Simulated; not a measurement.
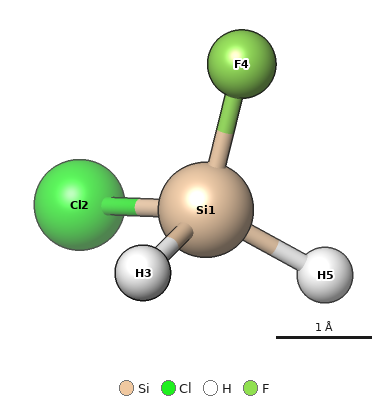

*The structure as given in the input (ball-and-stick view, seen at a tilt; atoms are numbered from 1 in the order of the input).*

Bond lengths as drawn: Cl–Si 2.07 Å, F–Si 1.64 Å and H–Si 1.50 Å.

# SiH2ClF: molecular dynamics (part 1 of 3)

- system: SiH2ClF
- method: RKS revPBE/def2-SVP

It belongs to a series of runs on one base structure; here: dynamics from the start. Figures and captions count atoms from 1; the log counts them from 0 in places.

The input
```yaml
crystal:
  periodic: [false, false, false]
  atoms:
    - { symbol: Si, position_ang: [0.010432, -0.017567, 0.01188] }
    - { symbol: Cl, position_ang: [0.003643, -0.006157, 2.084943] }
    - { symbol: H, position_ang: [1.425988, 0.02974, -0.468051] }
    - { symbol: F, position_ang: [-0.761612, 1.31976, -0.53241] }
    - { symbol: H, position_ang: [-0.738251, -1.219777, -0.468262] }
basis:
  gaussian: { orbitals: def2-SVP }
hamiltonian:
  xc: revpbe
md:
  timestep: 1.0
  n_steps: 150
  ensemble: nvt_langevin
  temperature: 3000.0
  initial_velocities: maxwell_boltzmann
  seed: 983535
  friction: 0.01
  temperature_schedule:
    - { n_steps: 37, end_temperature: 3000.0 }
    - { n_steps: 113, end_temperature: 10.0 }
```

Machine: 1 thread of Intel Xeon (Granite Rapids), 32 GiB of memory available, shared host.

Launched with:
```bash
dft run input.yaml --threads 1 --pin off --max-ram 2048MiB --backend cpu --events-out ev --progress --plain --runs-dir out
```

The program's output
```
Engine: dft, x86_64-unknown-linux-gnu
Functional definition: revPBE
  parameter kappa = 1.245
  parameter beta = 0.06672455060314922
  exchange = pbe_x(kappa = kappa, mu = beta*pi^2/3)
  correlation = pbe_c(beta = beta)
655 factors; their error is unknown
mean field evaluation 1: about -23137.3128 eV, gradient 3.0e1 eV
mean field evaluation 2: about -23132.5404 eV, gradient 6.4e1 eV
mean field evaluation 4: about -23138.8560 eV, gradient 1.3e0 eV
mean field evaluation 8: about -23138.8614 eV, gradient 2.0e-2 eV
mean field evaluation 16: about -23138.8094 eV, gradient 2.5e-5 eV
mean field -23138.80944307 eV, -850.3355629844 hartree, gradient 2.5e-5 eV, S^2 0.000000; 0 other end points of the search recorded, 0 dependent functions left out
the calculation of the forces begins
reference -23138.80947459 eV, -850.3355641427 hartree; 21, 21 occupied and 39, 39 virtual orbitals, 655 factors
md step     0: t =     0.00 fs  T =  2400.0 K (target 3000.0 K)  F+E_penalty+E_count = -23138.80944307 eV  E_kin = 1.551120 eV  (26 SCF iters)
these checks for a lower state are left out or cut short: starts, cluster_reference, orbital_swaps, neighbouring_geometries, increment
655 factors; their error is unknown
mean field -23138.76209331 eV, -850.3338229130 hartree, gradient 1.0e-5 eV, S^2 0.000000; 0 other end points of the search recorded, 0 dependent functions left out
the calculation of the forces begins
reference -23138.76212430 eV, -850.3338240517 hartree; 21, 21 occupied and 39, 39 virtual orbitals, 655 factors
md step     1: t =     1.00 fs  T =  2214.5 K (target 3000.0 K)  F+E_penalty+E_count = -23138.76209331 eV  E_kin = 1.431263 eV  (27 SCF iters)
[... from here on the SCF iterations and repeated set-up lines of each step are left out, up to the last step ...]
md step     2: t =     2.00 fs  T =  1786.8 K (target 3000.0 K)  F+E_penalty+E_count = -23138.65560711 eV  E_kin = 1.154804 eV  (27 SCF iters)
md step     3: t =     3.00 fs  T =  1654.3 K (target 3000.0 K)  F+E_penalty+E_count = -23138.54872315 eV  E_kin = 1.069174 eV  (27 SCF iters)
md step     4: t =     4.00 fs  T =  1721.6 K (target 3000.0 K)  F+E_penalty+E_count = -23138.44239920 eV  E_kin = 1.112659 eV  (27 SCF iters)
md step     5: t =     5.00 fs  T =  1732.9 K (target 3000.0 K)  F+E_penalty+E_count = -23138.36235587 eV  E_kin = 1.119989 eV  (27 SCF iters)
md step     6: t =     6.00 fs  T =  1843.1 K (target 3000.0 K)  F+E_penalty+E_count = -23138.29760371 eV  E_kin = 1.191203 eV  (27 SCF iters)
md step     7: t =     7.00 fs  T =  1928.4 K (target 3000.0 K)  F+E_penalty+E_count = -23138.20439267 eV  E_kin = 1.246304 eV  (27 SCF iters)
md step     8: t =     8.00 fs  T =  1494.1 K (target 3000.0 K)  F+E_penalty+E_count = -23138.08921282 eV  E_kin = 0.965636 eV  (27 SCF iters)
md step     9: t =     9.00 fs  T =  1401.0 K (target 3000.0 K)  F+E_penalty+E_count = -23137.97384416 eV  E_kin = 0.905450 eV  (27 SCF iters)
md step    10: t =    10.00 fs  T =  1261.6 K (target 3000.0 K)  F+E_penalty+E_count = -23137.87615406 eV  E_kin = 0.815395 eV  (28 SCF iters)
md step    11: t =    11.00 fs  T =   965.8 K (target 3000.0 K)  F+E_penalty+E_count = -23137.79823379 eV  E_kin = 0.624211 eV  (28 SCF iters)
md step    12: t =    12.00 fs  T =   905.2 K (target 3000.0 K)  F+E_penalty+E_count = -23137.74096086 eV  E_kin = 0.585052 eV  (28 SCF iters)
md step    13: t =    13.00 fs  T =   941.6 K (target 3000.0 K)  F+E_penalty+E_count = -23137.69841415 eV  E_kin = 0.608529 eV  (28 SCF iters)
md step    14: t =    14.00 fs  T =  1034.1 K (target 3000.0 K)  F+E_penalty+E_count = -23137.68286598 eV  E_kin = 0.668317 eV  (28 SCF iters)
md step    15: t =    15.00 fs  T =  1070.7 K (target 3000.0 K)  F+E_penalty+E_count = -23137.69867153 eV  E_kin = 0.691983 eV  (28 SCF iters)
md step    16: t =    16.00 fs  T =  1147.6 K (target 3000.0 K)  F+E_penalty+E_count = -23137.72449736 eV  E_kin = 0.741697 eV  (28 SCF iters)
md step    17: t =    17.00 fs  T =  1178.4 K (target 3000.0 K)  F+E_penalty+E_count = -23137.75208991 eV  E_kin = 0.761630 eV  (27 SCF iters)
md step    18: t =    18.00 fs  T =  1211.5 K (target 3000.0 K)  F+E_penalty+E_count = -23137.79257332 eV  E_kin = 0.782982 eV  (27 SCF iters)
md step    19: t =    19.00 fs  T =  1582.8 K (target 3000.0 K)  F+E_penalty+E_count = -23137.84305506 eV  E_kin = 1.022939 eV  (25 SCF iters)
md step    20: t =    20.00 fs  T =  1818.1 K (target 3000.0 K)  F+E_penalty+E_count = -23137.89297557 eV  E_kin = 1.175007 eV  (27 SCF iters)
md step    21: t =    21.00 fs  T =  1887.8 K (target 3000.0 K)  F+E_penalty+E_count = -23137.95691530 eV  E_kin = 1.220111 eV  (27 SCF iters)
md step    22: t =    22.00 fs  T =  2053.8 K (target 3000.0 K)  F+E_penalty+E_count = -23138.07092091 eV  E_kin = 1.327352 eV  (27 SCF iters)
md step    23: t =    23.00 fs  T =  2298.3 K (target 3000.0 K)  F+E_penalty+E_count = -23138.23271340 eV  E_kin = 1.485372 eV  (27 SCF iters)
md step    24: t =    24.00 fs  T =  2548.1 K (target 3000.0 K)  F+E_penalty+E_count = -23138.39457453 eV  E_kin = 1.646868 eV  (27 SCF iters)
md step    25: t =    25.00 fs  T =  2794.2 K (target 3000.0 K)  F+E_penalty+E_count = -23138.50160638 eV  E_kin = 1.805889 eV  (26 SCF iters)
md step    26: t =    26.00 fs  T =  2478.1 K (target 3000.0 K)  F+E_penalty+E_count = -23138.54262024 eV  E_kin = 1.601604 eV  (27 SCF iters)
md step    27: t =    27.00 fs  T =  2415.2 K (target 3000.0 K)  F+E_penalty+E_count = -23138.53747042 eV  E_kin = 1.560973 eV  (27 SCF iters)
md step    28: t =    28.00 fs  T =  2178.5 K (target 3000.0 K)  F+E_penalty+E_count = -23138.50831521 eV  E_kin = 1.407978 eV  (27 SCF iters)
md step    29: t =    29.00 fs  T =  2180.4 K (target 3000.0 K)  F+E_penalty+E_count = -23138.47828456 eV  E_kin = 1.409213 eV  (27 SCF iters)
md step    30: t =    30.00 fs  T =  2168.0 K (target 3000.0 K)  F+E_penalty+E_count = -23138.43830906 eV  E_kin = 1.401181 eV  (26 SCF iters)
md step    31: t =    31.00 fs  T =  1994.7 K (target 3000.0 K)  F+E_penalty+E_count = -23138.35337913 eV  E_kin = 1.289171 eV  (26 SCF iters)
md step    32: t =    32.00 fs  T =  1907.2 K (target 3000.0 K)  F+E_penalty+E_count = -23138.18385562 eV  E_kin = 1.232607 eV  (25 SCF iters)
md step    33: t =    33.00 fs  T =  1635.2 K (target 3000.0 K)  F+E_penalty+E_count = -23137.89952961 eV  E_kin = 1.056859 eV  (25 SCF iters)
md step    34: t =    34.00 fs  T =  1182.9 K (target 3000.0 K)  F+E_penalty+E_count = -23137.62770214 eV  E_kin = 0.764538 eV  (25 SCF iters)
md step    35: t =    35.00 fs  T =  1025.1 K (target 3000.0 K)  F+E_penalty+E_count = -23137.56983396 eV  E_kin = 0.662491 eV  (26 SCF iters)
md step    36: t =    36.00 fs  T =  1203.2 K (target 3000.0 K)  F+E_penalty+E_count = -23137.69873514 eV  E_kin = 0.777609 eV  (27 SCF iters)
md step    37: t =    37.00 fs  T =  1478.3 K (target 3000.0 K)  F+E_penalty+E_count = -23137.87462899 eV  E_kin = 0.955455 eV  (27 SCF iters)
md step    38: t =    38.00 fs  T =  1899.8 K (target 2986.8 K)  F+E_penalty+E_count = -23138.01565774 eV  E_kin = 1.227823 eV  (24 SCF iters)
md step    39: t =    39.00 fs  T =  2292.8 K (target 2960.3 K)  F+E_penalty+E_count = -23138.10473301 eV  E_kin = 1.481849 eV  (27 SCF iters)
md step    40: t =    40.00 fs  T =  2182.4 K (target 2933.8 K)  F+E_penalty+E_count = -23138.14033232 eV  E_kin = 1.410474 eV  (27 SCF iters)
md step    41: t =    41.00 fs  T =  2316.4 K (target 2907.4 K)  F+E_penalty+E_count = -23138.15452513 eV  E_kin = 1.497072 eV  (27 SCF iters)
md step    42: t =    42.00 fs  T =  2148.0 K (target 2880.9 K)  F+E_penalty+E_count = -23138.15544971 eV  E_kin = 1.388235 eV  (27 SCF iters)
md step    43: t =    43.00 fs  T =  2535.3 K (target 2854.5 K)  F+E_penalty+E_count = -23138.15155989 eV  E_kin = 1.638546 eV  (27 SCF iters)
md step    44: t =    44.00 fs  T =  2863.8 K (target 2828.0 K)  F+E_penalty+E_count = -23138.17266782 eV  E_kin = 1.850880 eV  (27 SCF iters)
md step    45: t =    45.00 fs  T =  2957.9 K (target 2801.5 K)  F+E_penalty+E_count = -23138.20114665 eV  E_kin = 1.911708 eV  (27 SCF iters)
md step    46: t =    46.00 fs  T =  2714.0 K (target 2775.1 K)  F+E_penalty+E_count = -23138.19728335 eV  E_kin = 1.754057 eV  (27 SCF iters)
md step    47: t =    47.00 fs  T =  2540.3 K (target 2748.6 K)  F+E_penalty+E_count = -23138.12916227 eV  E_kin = 1.641810 eV  (27 SCF iters)
md step    48: t =    48.00 fs  T =  2301.6 K (target 2722.2 K)  F+E_penalty+E_count = -23137.99872273 eV  E_kin = 1.487550 eV  (27 SCF iters)
md step    49: t =    49.00 fs  T =  2090.9 K (target 2695.7 K)  F+E_penalty+E_count = -23137.86511380 eV  E_kin = 1.351321 eV  (27 SCF iters)
md step    50: t =    50.00 fs  T =  1807.4 K (target 2669.2 K)  F+E_penalty+E_count = -23137.78937870 eV  E_kin = 1.168099 eV  (27 SCF iters)
md step    51: t =    51.00 fs  T =  2424.8 K (target 2642.8 K)  F+E_penalty+E_count = -23137.80611853 eV  E_kin = 1.567131 eV  (27 SCF iters)
md step    52: t =    52.00 fs  T =  2519.6 K (target 2616.3 K)  F+E_penalty+E_count = -23137.85186877 eV  E_kin = 1.628387 eV  (27 SCF iters)
md step    53: t =    53.00 fs  T =  2488.7 K (target 2589.9 K)  F+E_penalty+E_count = -23137.85579059 eV  E_kin = 1.608420 eV  (27 SCF iters)
md step    54: t =    54.00 fs  T =  2289.1 K (target 2563.4 K)  F+E_penalty+E_count = -23137.81991846 eV  E_kin = 1.479443 eV  (27 SCF iters)
md step    55: t =    55.00 fs  T =  2446.7 K (target 2536.9 K)  F+E_penalty+E_count = -23137.76894059 eV  E_kin = 1.581270 eV  (27 SCF iters)
md step    56: t =    56.00 fs  T =  2254.0 K (target 2510.5 K)  F+E_penalty+E_count = -23137.72860142 eV  E_kin = 1.456732 eV  (25 SCF iters)
md step    57: t =    57.00 fs  T =  2120.4 K (target 2484.0 K)  F+E_penalty+E_count = -23137.73172284 eV  E_kin = 1.370421 eV  (27 SCF iters)
md step    58: t =    58.00 fs  T =  2210.2 K (target 2457.6 K)  F+E_penalty+E_count = -23137.78736444 eV  E_kin = 1.428459 eV  (27 SCF iters)
md step    59: t =    59.00 fs  T =  2421.9 K (target 2431.1 K)  F+E_penalty+E_count = -23137.89715664 eV  E_kin = 1.565242 eV  (27 SCF iters)
md step    60: t =    60.00 fs  T =  2744.4 K (target 2404.6 K)  F+E_penalty+E_count = -23138.04700594 eV  E_kin = 1.773695 eV  (27 SCF iters)
md step    61: t =    61.00 fs  T =  2936.5 K (target 2378.2 K)  F+E_penalty+E_count = -23138.19312868 eV  E_kin = 1.897890 eV  (27 SCF iters)
md step    62: t =    62.00 fs  T =  3011.5 K (target 2351.7 K)  F+E_penalty+E_count = -23138.31212956 eV  E_kin = 1.946319 eV  (27 SCF iters)
md step    63: t =    63.00 fs  T =  3256.1 K (target 2325.3 K)  F+E_penalty+E_count = -23138.38073599 eV  E_kin = 2.104425 eV  (27 SCF iters)
md step    64: t =    64.00 fs  T =  3245.3 K (target 2298.8 K)  F+E_penalty+E_count = -23138.38597295 eV  E_kin = 2.097466 eV  (26 SCF iters)
md step    65: t =    65.00 fs  T =  3241.3 K (target 2272.3 K)  F+E_penalty+E_count = -23138.37483508 eV  E_kin = 2.094825 eV  (26 SCF iters)
md step    66: t =    66.00 fs  T =  3003.8 K (target 2245.9 K)  F+E_penalty+E_count = -23138.36978464 eV  E_kin = 1.941339 eV  (26 SCF iters)
md step    67: t =    67.00 fs  T =  2962.9 K (target 2219.4 K)  F+E_penalty+E_count = -23138.35806520 eV  E_kin = 1.914940 eV  (26 SCF iters)
md step    68: t =    68.00 fs  T =  2905.7 K (target 2193.0 K)  F+E_penalty+E_count = -23138.28666377 eV  E_kin = 1.877949 eV  (27 SCF iters)
md step    69: t =    69.00 fs  T =  2788.7 K (target 2166.5 K)  F+E_penalty+E_count = -23138.13999080 eV  E_kin = 1.802336 eV  (27 SCF iters)
md step    70: t =    70.00 fs  T =  2614.0 K (target 2140.0 K)  F+E_penalty+E_count = -23137.92888470 eV  E_kin = 1.689416 eV  (27 SCF iters)
md step    71: t =    71.00 fs  T =  2043.6 K (target 2113.6 K)  F+E_penalty+E_count = -23137.68683384 eV  E_kin = 1.320754 eV  (27 SCF iters)
md step    72: t =    72.00 fs  T =  1693.9 K (target 2087.1 K)  F+E_penalty+E_count = -23137.48241886 eV  E_kin = 1.094741 eV  (27 SCF iters)
md step    73: t =    73.00 fs  T =  1556.9 K (target 2060.7 K)  F+E_penalty+E_count = -23137.37956533 eV  E_kin = 1.006231 eV  (27 SCF iters)
md step    74: t =    74.00 fs  T =  1427.6 K (target 2034.2 K)  F+E_penalty+E_count = -23137.40123401 eV  E_kin = 0.922658 eV  (27 SCF iters)
md step    75: t =    75.00 fs  T =  1624.6 K (target 2007.7 K)  F+E_penalty+E_count = -23137.52252358 eV  E_kin = 1.049973 eV  (25 SCF iters)
md step    76: t =    76.00 fs  T =  2078.6 K (target 1981.3 K)  F+E_penalty+E_count = -23137.68867107 eV  E_kin = 1.343388 eV  (27 SCF iters)
md step    77: t =    77.00 fs  T =  2088.6 K (target 1954.8 K)  F+E_penalty+E_count = -23137.83325626 eV  E_kin = 1.349841 eV  (27 SCF iters)
md step    78: t =    78.00 fs  T =  2403.5 K (target 1928.4 K)  F+E_penalty+E_count = -23137.93107847 eV  E_kin = 1.553387 eV  (27 SCF iters)
md step    79: t =    79.00 fs  T =  2466.5 K (target 1901.9 K)  F+E_penalty+E_count = -23138.00746178 eV  E_kin = 1.594076 eV  (27 SCF iters)
md step    80: t =    80.00 fs  T =  2486.0 K (target 1875.4 K)  F+E_penalty+E_count = -23138.12084502 eV  E_kin = 1.606699 eV  (25 SCF iters)
md step    81: t =    81.00 fs  T =  2534.2 K (target 1849.0 K)  F+E_penalty+E_count = -23138.24245577 eV  E_kin = 1.637859 eV  (26 SCF iters)
md step    82: t =    82.00 fs  T =  2492.1 K (target 1822.5 K)  F+E_penalty+E_count = -23138.29390463 eV  E_kin = 1.610620 eV  (26 SCF iters)
md step    83: t =    83.00 fs  T =  2693.9 K (target 1796.1 K)  F+E_penalty+E_count = -23138.24869500 eV  E_kin = 1.741059 eV  (27 SCF iters)
md step    84: t =    84.00 fs  T =  2585.5 K (target 1769.6 K)  F+E_penalty+E_count = -23138.11912581 eV  E_kin = 1.671003 eV  (27 SCF iters)
md step    85: t =    85.00 fs  T =  2485.8 K (target 1743.1 K)  F+E_penalty+E_count = -23137.94335522 eV  E_kin = 1.606557 eV  (28 SCF iters)
md step    86: t =    86.00 fs  T =  2402.5 K (target 1716.7 K)  F+E_penalty+E_count = -23137.77273203 eV  E_kin = 1.552709 eV  (28 SCF iters)
md step    87: t =    87.00 fs  T =  2161.7 K (target 1690.2 K)  F+E_penalty+E_count = -23137.63714205 eV  E_kin = 1.397112 eV  (27 SCF iters)
md step    88: t =    88.00 fs  T =  1758.1 K (target 1663.8 K)  F+E_penalty+E_count = -23137.55204919 eV  E_kin = 1.136237 eV  (28 SCF iters)
md step    89: t =    89.00 fs  T =  1765.2 K (target 1637.3 K)  F+E_penalty+E_count = -23137.52323408 eV  E_kin = 1.140849 eV  (28 SCF iters)
md step    90: t =    90.00 fs  T =  1505.8 K (target 1610.8 K)  F+E_penalty+E_count = -23137.53347098 eV  E_kin = 0.973203 eV  (27 SCF iters)
md step    91: t =    91.00 fs  T =  1452.9 K (target 1584.4 K)  F+E_penalty+E_count = -23137.55625828 eV  E_kin = 0.939029 eV  (27 SCF iters)
md step    92: t =    92.00 fs  T =  1392.4 K (target 1557.9 K)  F+E_penalty+E_count = -23137.55911138 eV  E_kin = 0.899881 eV  (27 SCF iters)
md step    93: t =    93.00 fs  T =  1531.2 K (target 1531.5 K)  F+E_penalty+E_count = -23137.50220636 eV  E_kin = 0.989643 eV  (27 SCF iters)
md step    94: t =    94.00 fs  T =  1207.4 K (target 1505.0 K)  F+E_penalty+E_count = -23137.38063878 eV  E_kin = 0.780319 eV  (25 SCF iters)
md step    95: t =    95.00 fs  T =  1144.1 K (target 1478.5 K)  F+E_penalty+E_count = -23137.29439666 eV  E_kin = 0.739458 eV  (27 SCF iters)
md step    96: t =    96.00 fs  T =  1273.7 K (target 1452.1 K)  F+E_penalty+E_count = -23137.36073957 eV  E_kin = 0.823202 eV  (27 SCF iters)
md step    97: t =    97.00 fs  T =  1432.9 K (target 1425.6 K)  F+E_penalty+E_count = -23137.50017672 eV  E_kin = 0.926087 eV  (27 SCF iters)
md step    98: t =    98.00 fs  T =  1511.1 K (target 1399.2 K)  F+E_penalty+E_count = -23137.57087436 eV  E_kin = 0.976616 eV  (28 SCF iters)
md step    99: t =    99.00 fs  T =  1428.8 K (target 1372.7 K)  F+E_penalty+E_count = -23137.54626612 eV  E_kin = 0.923420 eV  (28 SCF iters)
md step   100: t =   100.00 fs  T =  1392.7 K (target 1346.2 K)  F+E_penalty+E_count = -23137.46319045 eV  E_kin = 0.900092 eV  (29 SCF iters)
md step   101: t =   101.00 fs  T =  1219.3 K (target 1319.8 K)  F+E_penalty+E_count = -23137.37356148 eV  E_kin = 0.788024 eV  (29 SCF iters)
md step   102: t =   102.00 fs  T =  1148.5 K (target 1293.3 K)  F+E_penalty+E_count = -23137.31548827 eV  E_kin = 0.742253 eV  (29 SCF iters)
md step   103: t =   103.00 fs  T =  1171.8 K (target 1266.9 K)  F+E_penalty+E_count = -23137.31503564 eV  E_kin = 0.757342 eV  (28 SCF iters)
md step   104: t =   104.00 fs  T =  1193.2 K (target 1240.4 K)  F+E_penalty+E_count = -23137.38133471 eV  E_kin = 0.771151 eV  (28 SCF iters)
md step   105: t =   105.00 fs  T =  1189.5 K (target 1213.9 K)  F+E_penalty+E_count = -23137.50190040 eV  E_kin = 0.768757 eV  (28 SCF iters)
md step   106: t =   106.00 fs  T =  1597.4 K (target 1187.5 K)  F+E_penalty+E_count = -23137.65556041 eV  E_kin = 1.032397 eV  (28 SCF iters)
md step   107: t =   107.00 fs  T =  1833.2 K (target 1161.0 K)  F+E_penalty+E_count = -23137.80431779 eV  E_kin = 1.184796 eV  (27 SCF iters)
md step   108: t =   108.00 fs  T =  1841.8 K (target 1134.6 K)  F+E_penalty+E_count = -23137.88703610 eV  E_kin = 1.190368 eV  (27 SCF iters)
md step   109: t =   109.00 fs  T =  1852.7 K (target 1108.1 K)  F+E_penalty+E_count = -23137.86840949 eV  E_kin = 1.197406 eV  (27 SCF iters)
md step   110: t =   110.00 fs  T =  1596.6 K (target 1081.6 K)  F+E_penalty+E_count = -23137.78340657 eV  E_kin = 1.031878 eV  (27 SCF iters)
md step   111: t =   111.00 fs  T =  1550.2 K (target 1055.2 K)  F+E_penalty+E_count = -23137.74831549 eV  E_kin = 1.001870 eV  (27 SCF iters)
md step   112: t =   112.00 fs  T =  1690.6 K (target 1028.7 K)  F+E_penalty+E_count = -23137.80515438 eV  E_kin = 1.092613 eV  (27 SCF iters)
md step   113: t =   113.00 fs  T =  1924.6 K (target 1002.3 K)  F+E_penalty+E_count = -23137.88363838 eV  E_kin = 1.243855 eV  (25 SCF iters)
md step   114: t =   114.00 fs  T =  1985.2 K (target 975.8 K)  F+E_penalty+E_count = -23137.92074657 eV  E_kin = 1.283060 eV  (27 SCF iters)
md step   115: t =   115.00 fs  T =  1891.2 K (target 949.3 K)  F+E_penalty+E_count = -23137.88743532 eV  E_kin = 1.222264 eV  (27 SCF iters)
md step   116: t =   116.00 fs  T =  1534.3 K (target 922.9 K)  F+E_penalty+E_count = -23137.81497185 eV  E_kin = 0.991617 eV  (27 SCF iters)
md step   117: t =   117.00 fs  T =  1390.1 K (target 896.4 K)  F+E_penalty+E_count = -23137.74102569 eV  E_kin = 0.898438 eV  (27 SCF iters)
md step   118: t =   118.00 fs  T =  1423.5 K (target 870.0 K)  F+E_penalty+E_count = -23137.68448170 eV  E_kin = 0.920027 eV  (27 SCF iters)
md step   119: t =   119.00 fs  T =  1441.6 K (target 843.5 K)  F+E_penalty+E_count = -23137.65707253 eV  E_kin = 0.931727 eV  (27 SCF iters)
md step   120: t =   120.00 fs  T =  1499.7 K (target 817.0 K)  F+E_penalty+E_count = -23137.66278685 eV  E_kin = 0.969285 eV  (27 SCF iters)
md step   121: t =   121.00 fs  T =  1489.3 K (target 790.6 K)  F+E_penalty+E_count = -23137.69458141 eV  E_kin = 0.962526 eV  (27 SCF iters)
md step   122: t =   122.00 fs  T =  1429.9 K (target 764.1 K)  F+E_penalty+E_count = -23137.74038622 eV  E_kin = 0.924114 eV  (27 SCF iters)
md step   123: t =   123.00 fs  T =  1390.0 K (target 737.7 K)  F+E_penalty+E_count = -23137.78848237 eV  E_kin = 0.898376 eV  (27 SCF iters)
md step   124: t =   124.00 fs  T =  1535.6 K (target 711.2 K)  F+E_penalty+E_count = -23137.84162613 eV  E_kin = 0.992435 eV  (27 SCF iters)
md step   125: t =   125.00 fs  T =  1597.7 K (target 684.7 K)  F+E_penalty+E_count = -23137.90225520 eV  E_kin = 1.032604 eV  (27 SCF iters)
md step   126: t =   126.00 fs  T =  1732.3 K (target 658.3 K)  F+E_penalty+E_count = -23137.96890205 eV  E_kin = 1.119594 eV  (27 SCF iters)
md step   127: t =   127.00 fs  T =  1868.4 K (target 631.8 K)  F+E_penalty+E_count = -23138.03909682 eV  E_kin = 1.207544 eV  (27 SCF iters)
md step   128: t =   128.00 fs  T =  1865.5 K (target 605.4 K)  F+E_penalty+E_count = -23138.10443931 eV  E_kin = 1.205678 eV  (27 SCF iters)
md step   129: t =   129.00 fs  T =  1864.3 K (target 578.9 K)  F+E_penalty+E_count = -23138.17080460 eV  E_kin = 1.204867 eV  (27 SCF iters)
md step   130: t =   130.00 fs  T =  2014.7 K (target 552.4 K)  F+E_penalty+E_count = -23138.23237506 eV  E_kin = 1.302122 eV  (27 SCF iters)
md step   131: t =   131.00 fs  T =  1900.3 K (target 526.0 K)  F+E_penalty+E_count = -23138.27166738 eV  E_kin = 1.228183 eV  (27 SCF iters)
md step   132: t =   132.00 fs  T =  1873.8 K (target 499.5 K)  F+E_penalty+E_count = -23138.28668802 eV  E_kin = 1.211068 eV  (25 SCF iters)
md step   133: t =   133.00 fs  T =  1819.6 K (target 473.1 K)  F+E_penalty+E_count = -23138.28342261 eV  E_kin = 1.175977 eV  (27 SCF iters)
```

Run time: the revPBE/def2-SVP dynamics run behind this (5 atoms in its input) took 82 s of wall time on one thread of Intel Xeon 6975P-C (Granite Rapids). The machine was shared, and the program was a development build.
